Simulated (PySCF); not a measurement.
# CCSDT/SBKJC (core potential) run of H2Se (hydrogen selenide)

Aim: the vertical ionisation energy of H2Se (hydrogen selenide) at CCSDT/SBKJC (core potential), from 2 runs. Input form: a Python script.

The results are computed with PySCF 2.14.0.

## 1. The system as given

H2Se: 3 atoms, total charge 0, spin state singlet. As SMILES, `[SeH2]`. The coordinates come from a PBE0-D4/def2-TZVP relaxation.

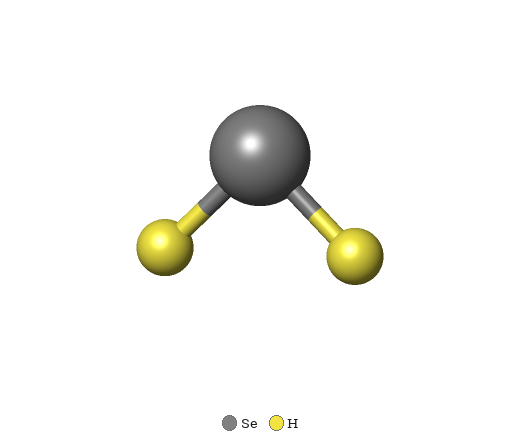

Viewed from a chosen angle; selenium grey, hydrogen yellow.

## 2. The energy at CCSDT/SBKJC (core potential)

File job.py:

```python
# [SeH2]
from pyscf import gto, scf, cc

molecule = gto.Mole()
molecule.atom = '''
Se     1.059494    -0.519108     0.529482
H      0.085850     2.063354     0.271894
H     -1.145344    -1.544265    -0.801357
'''
molecule.ecp = {'Se': 'sbkjc'}
molecule.charge = 0
molecule.unit = 'bohr'
molecule.basis = 'sbkjc'
molecule.max_memory = 1860
molecule.verbose = 3
molecule.build()

mf = scf.RHF(molecule)
mf.conv_tol = 1e-10
mf.kernel()
if not mf.converged:
    mf = mf.newton().run(mf.mo_coeff, mf.mo_occ)

mycc = cc.CCSDT(mf)
mycc.kernel()
energy = mycc.e_tot
print('E(%s) = %.9f' % ('CCSDT', energy))
```

Started as:

```sh
$ OMP_NUM_THREADS=1 python job.py
```

What it wrote:

```text
converged SCF energy = -10.2658147264079
_make_eris_incore_RCCSDT

WARN: A large `blksize` is being used, which may cause large memory consumption
      for storing contraction intermediates. If memory is sufficient, consider using
      `pyscf.cc.rccsdt_highm.RCCSDT` instead.

WARN: A large `blksize_oovv` is being used, which may cause large memory consumption
      for storing contraction intermediates. If memory is sufficient, consider using
      `pyscf.cc.rccsdt_highm.RCCSDT` instead.

WARN: A large `blksize_oooo` is being used, which may cause large memory consumption
      for storing contraction intermediates. If memory is sufficient, consider using
      `pyscf.cc.rccsdt_highm.RCCSDT` instead.

RCCSDT converged
E(RCCSDT) = -10.3262428139659   E_corr = -0.06042808755797428
E_corr(same-spin) = -0.00385964911982387
E_corr(oppo-spin) = -0.0565684384381504
E(CCSDT) = -10.326242814
```

It took 0.5 s on 1 thread of AMD EPYC 9R45 (Zen 5), shared host; peak memory 0.12 GiB.

## 3. The doublet cation

File job.py:

```python
from pyscf import gto, scf, cc

system = gto.Mole()
system.atom = [
    ('Se', (0.560660, -0.274700, 0.280190)),
    ('H', (0.045430, 1.091880, 0.143880)),
    ('H', (-0.606090, -0.817190, -0.424060)),
]
system.spin = 1
system.charge = 1
system.ecp = {'Se': 'sbkjc'}
system.max_memory = 1860
system.verbose = 3
system.basis = 'sbkjc'
system.build()

calc0 = scf.UHF(system)
calc0.conv_tol = 1e-10
calc0.kernel()
if not calc0.converged:
    calc0 = calc0.newton().run(calc0.mo_coeff, calc0.mo_occ)

mycc = cc.CCSDT(calc0)
mycc.kernel()
energy = mycc.e_tot
print(f'total energy: {energy:.8f} hartree')
```

Started as:

```sh
$ OMP_NUM_THREADS=1 python job.py
```

What it wrote:

```text
converged SCF energy = -9.9365316552184  <S^2> = 0.75932468  2S+1 = 2.009303
_make_eris_incore_UCCSDT

WARN: A large `blksize_v_aaa` is being used, which may cause large memory consumption
      for storing contraction intermediates. If memory is sufficient, consider using
      `pyscf.cc.uccsdt_highm.UCCSDT` instead.

WARN: A large `blksize_v_aab` is being used, which may cause large memory consumption
      for storing contraction intermediates. If memory is sufficient, consider using
      `pyscf.cc.uccsdt_highm.UCCSDT` instead.

UCCSDT converged
E(UCCSDT) = -9.989265007237252   E_corr = -0.05273335201885351
E_corr(same-spin) = -0.00203589539646177
E_corr(oppo-spin) = -0.0506974566223917
total energy: -9.98926501 hartree
```

It took 0.64 s on 1 thread of AMD EPYC 9R45 (Zen 5), shared host; peak memory 0.12 GiB.

## 4. Outcome

At CCSDT/SBKJC (core potential):

| quantity | value |
| --- | --- |
| singlet H2Se: total energy | -10.32624 Eh |
| singlet H2Se: dipole moment (Hartree–Fock density) | 1.70 D |
| singlet H2Se: HOMO energy (Hartree–Fock orbitals) | -9.82 eV |
| singlet H2Se: LUMO energy (Hartree–Fock orbitals) | 3.90 eV |
| singlet H2Se: HOMO–LUMO gap (Hartree–Fock orbitals) | 13.72 eV |
| singlet H2Se: correlation energy | -60.4 mEh |
| singlet H2Se: T1 diagnostic | 0.007 |
| doublet cation: total energy | -9.98927 Eh |
| doublet cation: HOMO energy (Hartree–Fock orbitals) (highest over α and β) | -20.45 eV |
| doublet cation: LUMO energy (Hartree–Fock orbitals) (lowest over α and β) | -8.22 eV |
| doublet cation: correlation energy | -52.7 mEh |
| doublet cation: ⟨S²⟩ | 0.759 |
| doublet cation: T1 diagnostic | 0.009 |
| vertical ionisation energy (to the doublet cation) | 9.170 eV |

What this shows: The vertical ionisation energy comes to 9.17 eV (211 kcal/mol).
